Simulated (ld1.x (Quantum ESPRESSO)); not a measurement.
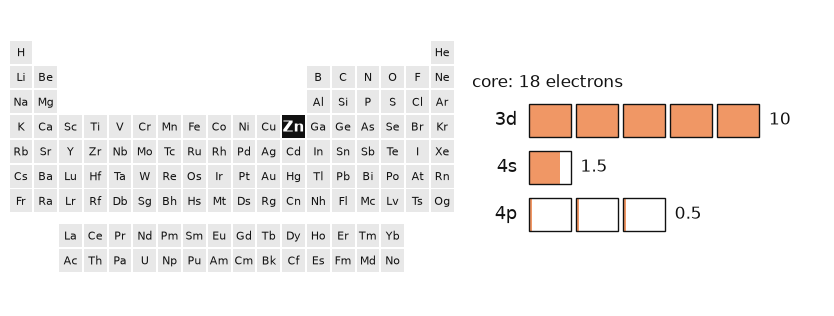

Figure 1. Left, the place of zinc in the periodic table; right, the valence shells of the reference configuration: a box for each of the 2l + 1 orbitals, shaded by the share of the shell that is filled, with the electron count at the right.

# Run report: Zn, pseudopotential generation (part 1 of 2)

Zinc (Zn, Z = 30), core [Ar], reference valence 3d10 4s1.5 4p0.5, valence charge 12. Computed at this level: PAW potential, PBE, scalar-relativistic, made with ld1.x (Quantum ESPRESSO) 7.5.

### Log
```
     Program LD1 v.7.5
     --------------------------- All-electron run ----------------------------

     Zn
     scalar relativistic calculation

     atomic number is 30.00
     dft =PBE   lsd =0 sic =0 latt =0  beta=0.20 tr2=1.0E-14
     Exchange-correlation= PBE
                           (   1   4   3   4   0   0   0)
     mesh =1201 r(mesh) =  99.36527 a.u. xmin = -7.00 dx = 0.01250
     1 Ry =  13.60569312 eV, c = 137.03599908

     n l     nl                  e(Ry)          e(Ha)          e(eV)
     1 0     1S 1( 2.00)      -700.2169      -350.1084     -9526.9357
     2 0     2S 1( 2.00)       -85.2194       -42.6097     -1159.4690
     2 1     2P 1( 6.00)       -73.8786       -36.9393     -1005.1692
     3 0     3S 1( 2.00)        -9.5861        -4.7930      -130.4254
     3 1     3P 1( 6.00)        -6.2179        -3.1090       -84.5992
     3 2     3D 1(10.00)        -0.8316        -0.4158       -11.3141
     4 0     4S 1( 1.50)        -0.4963        -0.2481        -6.7518
     4 1     4P 1( 0.50)        -0.1219        -0.0610        -1.6590

     final scf error:  6.7E-15 reached in  32 iterations

     Etot =   -3591.858122 Ry,   -1795.929061 Ha,  -48869.719346 eV

     Ekin =    3649.047975 Ry,    1824.523988 Ha,   49647.826942 eV
     Encl =   -8652.913473 Ry,   -4326.456737 Ha, -117728.885338 eV
     Eh   =    1554.959822 Ry,     777.479911 Ha,   21156.306152 eV
     Exc  =    -142.952445 Ry,     -71.476223 Ha,   -1944.967103 eV

     normalization and overlap integrals

     s(1S/1S) =  1.000000  <r> =   0.0503  <r2> =    0.0034  r(max) =   0.0329
     s(2S/2S) =  1.000000  <r> =   0.2262  <r2> =    0.0604  r(max) =   0.1894
     s(2P/2P) =  1.000000  <r> =   0.1983  <r2> =    0.0482  r(max) =   0.1513
     s(3S/3S) =  1.000000  <r> =   0.6811  <r2> =    0.5362  r(max) =   0.5908
     s(3P/3P) =  1.000000  <r> =   0.7134  <r2> =    0.6016  r(max) =   0.5908
     s(3D/3D) =  1.000000  <r> =   0.9072  <r2> =    1.1162  r(max) =   0.5691
     s(4S/4S) =  1.000000  <r> =   2.6037  <r2> =    7.9539  r(max) =   2.0623
     s(4P/4P) =  1.000000  <r> =   4.1376  <r2> =   21.0521  r(max) =   2.9633

     ------------------------ End of All-electron run ------------------------

     --------------------- Generating PAW atomic setup --------------------

      Generating local potential from pseudized AE potential:
      Matching radius rcloc =   2.4500

      Local pseudo, rcloc= 2.457 Estimated cut-off energy=     4.01 Ry

      Computing core charge for nlcc:

       r > 1.01 : true rho core
      Core charge pseudized with two Bessel functions
      Integrated core pseudo-charge :   9.33
      Wfc-us  4S rcutus= 1.913  Estimated cut-off energy=    11.86 Ry
      Wfc-us  4S rcutus= 1.913  Estimated cut-off energy=    12.64 Ry
      Wfc-us  4P rcutus= 3.234  Estimated cut-off energy=     7.22 Ry
      Wfc-us  4P rcutus= 3.234  Estimated cut-off energy=    13.10 Ry
      Wfc-us  3D rcutus= 1.160  Estimated cut-off energy=    85.93 Ry
      Wfc-us  3D rcutus= 1.160  Estimated cut-off energy=    91.18 Ry

     Required augmentation: PSQ   radius:    3.200000

     Q pseudized with Bessel functions
     Expected ecutrho=     546.8913 due to l1=  2   l2=  2

     Estimated PAW energy = -243.581246 Ryd

     The PAW screened D coefficients
     0.38520     0.38945     0.00000     0.00000     0.00000     0.00000
     0.38945     0.39361     0.00000     0.00000     0.00000     0.00000
     0.00000     0.00000     0.07672     0.10474     0.00000     0.00000
     0.00000     0.00000     0.10474     0.12097     0.00000     0.00000
     0.00000     0.00000     0.00000     0.00000    -5.89622    -3.28593
     0.00000     0.00000     0.00000     0.00000    -3.28593    -1.84667

     The PAW descreened D coefficients (US)
     0.22599     0.20326     0.00000     0.00000     0.00000     0.00000
     0.20326     0.18227     0.00000     0.00000     0.00000     0.00000
     0.00000     0.00000     0.02141     0.00335     0.00000     0.00000
     0.00000     0.00000     0.00335    -0.28565     0.00000     0.00000
     0.00000     0.00000     0.00000     0.00000    -4.57449    -2.47343
     0.00000     0.00000     0.00000     0.00000    -2.47343    -1.34753

     ------------------- End of pseudopotential generation -------------------

     --------------------------- All-electron run ----------------------------

     Zn
     scalar relativistic calculation

     atomic number is 30.00
     dft = SLA  PW   PBX  PBC   lsd =0 sic =0 latt =0  beta=0.20 tr2=1.0E-14
     Exchange-correlation=  SLA  PW   PBX  PBC
                           (   1   4   3   4   0   0   0)
     mesh =1201 r(mesh) =  99.36527 a.u. xmin = -7.00 dx = 0.01250
     1 Ry =  13.60569312 eV, c = 137.03599908

     n l     nl                  e(Ry)          e(Ha)          e(eV)
     1 0     1S 1( 2.00)      -700.2169      -350.1084     -9526.9357
     2 0     2S 1( 2.00)       -85.2194       -42.6097     -1159.4690
     2 1     2P 1( 6.00)       -73.8786       -36.9393     -1005.1692
     3 0     3S 1( 2.00)        -9.5861        -4.7930      -130.4254
     3 1     3P 1( 6.00)        -6.2179        -3.1090       -84.5992
     3 2     3D 1(10.00)        -0.8316        -0.4158       -11.3141
     4 0     4S 1( 1.50)        -0.4963        -0.2481        -6.7518
     4 1     4P 1( 0.50)        -0.1219        -0.0610        -1.6590

     final scf error:  6.7E-15 reached in  32 iterations

     Etot =   -3591.858122 Ry,   -1795.929061 Ha,  -48869.719346 eV

     Ekin =    3649.047975 Ry,    1824.523988 Ha,   49647.826942 eV
     Encl =   -8652.913473 Ry,   -4326.456737 Ha, -117728.885338 eV
     Eh   =    1554.959822 Ry,     777.479911 Ha,   21156.306152 eV
     Exc  =    -142.952445 Ry,     -71.476223 Ha,   -1944.967103 eV

     normalization and overlap integrals

     s(1S/1S) =  1.000000  <r> =   0.0503  <r2> =    0.0034  r(max) =   0.0329
     s(2S/2S) =  1.000000  <r> =   0.2262  <r2> =    0.0604  r(max) =   0.1894
     s(2P/2P) =  1.000000  <r> =   0.1983  <r2> =    0.0482  r(max) =   0.1513
     s(3S/3S) =  1.000000  <r> =   0.6811  <r2> =    0.5362  r(max) =   0.5908
     s(3P/3P) =  1.000000  <r> =   0.7134  <r2> =    0.6016  r(max) =   0.5908
     s(3D/3D) =  1.000000  <r> =   0.9072  <r2> =    1.1162  r(max) =   0.5691
     s(4S/4S) =  1.000000  <r> =   2.6037  <r2> =    7.9539  r(max) =   2.0623
     s(4P/4P) =  1.000000  <r> =   4.1376  <r2> =   21.0521  r(max) =   2.9633

     ------------------------ End of All-electron run ------------------------

     Computing logarithmic derivative in   3.50809
     Computing logarithmic derivative in   3.50809
     Computing the partial wave expansion
     R is outside the sphere for l=    0 j= 0.00
     R is outside the sphere for l=    0 j= 0.00
     R is outside the sphere for l=    1 j= 0.00
     R is outside the sphere for l=    1 j= 0.00
     R is outside the sphere for l=    2 j= 0.00
     R is outside the sphere for l=    2 j= 0.00

     ---------------------- Testing the pseudopotential ----------------------

     Zn
     scalar relativistic calculation

     atomic number is 30.00   valence charge is 12.00
     dft = SLA  PW   PBX  PBC   lsd =0 sic =0 latt =0  beta=0.20 tr2=1.0E-14
     mesh =1201 r(mesh) =  99.36527 xmin = -7.00 dx = 0.01250

     n l     nl             e AE (Ry)        e PS (Ry)    De AE-PS (Ry)
     3 2     3D   1(10.00)       -0.83157       -0.83158        0.00000
     1 0     4S   1( 1.50)       -0.49625       -0.49625        0.00000
     2 1     4P   1( 0.50)       -0.12194       -0.12194        0.00000

     eps = 2.1E-15  iter =  4

     Etot =   -3591.858122 Ry,   -1795.929061 Ha,  -48869.719346 eV
     Etotps =  -243.581250 Ry,    -121.790625 Ha,   -3314.091734 eV

     Ekin =     226.382236 Ry,     113.191118 Ha,    3080.087233 eV
     Encl =    -448.968497 Ry,    -224.484249 Ha,   -6108.527599 eV
     Ehrt =     121.957454 Ry,      60.978727 Ha,    1659.315689 eV
     Ecxc =    -142.952442 Ry,     -71.476221 Ha,   -1944.967058 eV
     (Ecc =     -20.406204 Ry,     -10.203102 Ha,    -277.640551 eV)

     ---------------------- End of pseudopotential test ----------------------
```

### Output of the test run (extracts)
```
     ---------------------- Testing the pseudopotential ----------------------

     Zn
     scalar relativistic calculation

     atomic number is 30.00   valence charge is 12.00
     dft =SLA  PW   PBX  PBC   lsd =0 sic =0 latt =0  beta=0.20 tr2=1.0E-14
     mesh =1201 r(mesh) =  99.36527 xmin = -7.00 dx = 0.01250

     n l     nl             e AE (Ry)        e PS (Ry)    De AE-PS (Ry)
     3 2     3D   1(10.00)       -0.83157       -0.83158        0.00000
     1 0     4S   1( 1.50)       -0.49625       -0.49625        0.00000
     2 1     4P   1( 0.50)       -0.12194       -0.12194        0.00000

     eps = 2.1E-15  iter =  4

     Etot =   -3591.858122 Ry,   -1795.929061 Ha,  -48869.719346 eV
     Etotps =  -243.581250 Ry,    -121.790625 Ha,   -3314.091734 eV

     Ekin =     226.382236 Ry,     113.191118 Ha,    3080.087233 eV
     Encl =    -448.968497 Ry,    -224.484249 Ha,   -6108.527598 eV
     Ehrt =     121.957454 Ry,      60.978727 Ha,    1659.315689 eV
     Ecxc =    -142.952442 Ry,     -71.476221 Ha,   -1944.967058 eV
     (Ecc =     -20.406204 Ry,     -10.203102 Ha,    -277.640551 eV)

     ---------------------- End of pseudopotential test ----------------------

     ---------------------- Testing the pseudopotential ----------------------

     Zn
     scalar relativistic calculation

     atomic number is 30.00   valence charge is 12.00
     dft =SLA  PW   PBX  PBC   lsd =0 sic =0 latt =0  beta=0.20 tr2=1.0E-14
     mesh =1201 r(mesh) =  99.36527 xmin = -7.00 dx = 0.01250

     n l     nl             e AE (Ry)        e PS (Ry)    De AE-PS (Ry)
     3 2     3D   1(10.00)       -0.74529       -0.74553        0.00025
     1 0     4S   1( 2.00)       -0.43941       -0.43936       -0.00005
     2 1     4P   1( 0.00)       -0.08200       -0.08197       -0.00003

     eps = 6.8E-15  iter =  8

     Etot =   -3592.040867 Ry,   -1796.020433 Ha,  -48872.205716 eV
     Etotps =  -243.764010 Ry,    -121.882005 Ha,   -3316.578314 eV
     dEtot_ae =      -0.182745 Ry
     dEtot_ps =      -0.182760 Ry,   Delta E=       0.000015 Ry

     Ekin =     226.459565 Ry,     113.229782 Ha,    3081.139346 eV
     Encl =    -450.153966 Ry,    -225.076983 Ha,   -6124.656716 eV
     Ehrt =     122.954091 Ry,      61.477046 Ha,    1672.875634 eV
     Ecxc =    -143.023700 Ry,     -71.511850 Ha,   -1945.936578 eV
     (Ecc =     -20.406204 Ry,     -10.203102 Ha,    -277.640551 eV)

     ---------------------- End of pseudopotential test ----------------------

     ---------------------- Testing the pseudopotential ----------------------

     Zn
     scalar relativistic calculation

     atomic number is 30.00   valence charge is 12.00
     dft =SLA  PW   PBX  PBC   lsd =0 sic =0 latt =0  beta=0.20 tr2=1.0E-14
     mesh =1201 r(mesh) =  99.36527 xmin = -7.00 dx = 0.01250

     n l     nl             e AE (Ry)        e PS (Ry)    De AE-PS (Ry)
     3 2     3D   1(10.00)       -1.45234       -1.45104       -0.00130
     1 0     4S   1( 1.00)       -1.02881       -1.02908        0.00027
     2 1     4P   1( 0.00)       -0.57164       -0.57184        0.00020

     eps = 1.8E-16  iter =  9

     Etot =   -3591.314101 Ry,   -1795.657050 Ha,  -48862.317563 eV
     Etotps =  -243.037080 Ry,    -121.518540 Ha,   -3306.687924 eV
     dEtot_ae =       0.544021 Ry
     dEtot_ps =       0.544170 Ry,   Delta E=      -0.000149 Ry

     Ekin =     226.119614 Ry,     113.059807 Ha,    3076.514081 eV
     Encl =    -441.424552 Ry,    -220.712276 Ha,   -6005.886997 eV
     Ehrt =     114.884057 Ry,      57.442029 Ha,    1563.077227 eV
     Ecxc =    -142.616199 Ry,     -71.308099 Ha,   -1940.392234 eV
     (Ecc =     -20.406204 Ry,     -10.203102 Ha,    -277.640551 eV)

     ---------------------- End of pseudopotential test ----------------------

     ---------------------- Testing the pseudopotential ----------------------

     Zn
     scalar relativistic calculation

     atomic number is 30.00   valence charge is 12.00
     dft =SLA  PW   PBX  PBC   lsd =0 sic =0 latt =0  beta=0.20 tr2=1.0E-14
     mesh =1201 r(mesh) =  99.36527 xmin = -7.00 dx = 0.01250

     n l     nl             e AE (Ry)        e PS (Ry)    De AE-PS (Ry)
     3 2     3D   1(10.00)       -2.26787       -2.26503       -0.00284
     1 0     4S   1( 0.00)       -1.69262       -1.69348        0.00086
     2 1     4P   1( 0.00)       -1.15083       -1.15145        0.00062

     eps = 2.7E-15  iter = 10

     Etot =   -3589.958585 Ry,   -1794.979293 Ha,  -48843.874834 eV
     Etotps =  -241.680886 Ry,    -120.840443 Ha,   -3288.235967 eV
     dEtot_ae =       1.899537 Ry
     dEtot_ps =       1.900364 Ry,   Delta E=      -0.000827 Ry

     Ekin =     225.154934 Ry,     112.577467 Ha,    3063.388943 eV
     Encl =    -430.944105 Ry,    -215.472052 Ha,   -5863.293245 eV
     Ehrt =     106.284734 Ry,      53.142367 Ha,    1446.077476 eV
     Ecxc =    -142.176450 Ry,     -71.088225 Ha,   -1934.409142 eV
     (Ecc =     -20.406204 Ry,     -10.203102 Ha,    -277.640551 eV)

     ---------------------- End of pseudopotential test ----------------------

     ---------------------- Testing the pseudopotential ----------------------

     Zn
     scalar relativistic calculation

     atomic number is 30.00   valence charge is 12.00
     dft =SLA  PW   PBX  PBC   lsd =0 sic =0 latt =0  beta=0.20 tr2=1.0E-14
     mesh =1201 r(mesh) =  99.36527 xmin = -7.00 dx = 0.01250

     n l     nl             e AE (Ry)        e PS (Ry)    De AE-PS (Ry)
     3 2     3D   1( 9.00)       -1.33743       -1.36582        0.02839  !
     1 0     4S   1( 2.00)       -0.63629       -0.63645        0.00016
     2 1     4P   1( 1.00)       -0.19071       -0.18997       -0.00074

     eps = 8.6E-15  iter =  9

     Etot =   -3591.140966 Ry,   -1795.570483 Ha,  -48859.961944 eV
     Etotps =  -242.851820 Ry,    -121.425910 Ha,   -3304.167341 eV
     dEtot_ae =       0.717156 Ry
     dEtot_ps =       0.729429 Ry,   Delta E=      -0.012274 Ry

     Ekin =     222.498732 Ry,     111.249366 Ha,    3027.249463 eV
     Encl =    -439.720919 Ry,    -219.860459 Ha,   -5982.707878 eV
     Ehrt =     116.485942 Ry,      58.242971 Ha,    1584.871976 eV
     Ecxc =    -142.115575 Ry,     -71.057788 Ha,   -1933.580902 eV
     (Ecc =     -20.406204 Ry,     -10.203102 Ha,    -277.640551 eV)

     ---------------------- End of pseudopotential test ----------------------
```

(Continued in part 2.) Outcome of the run: generated, but the overlap operator is not positive, so unusable.

Timing: the calculation behind this took 2.9 s of wall time on one thread (processor not recorded).
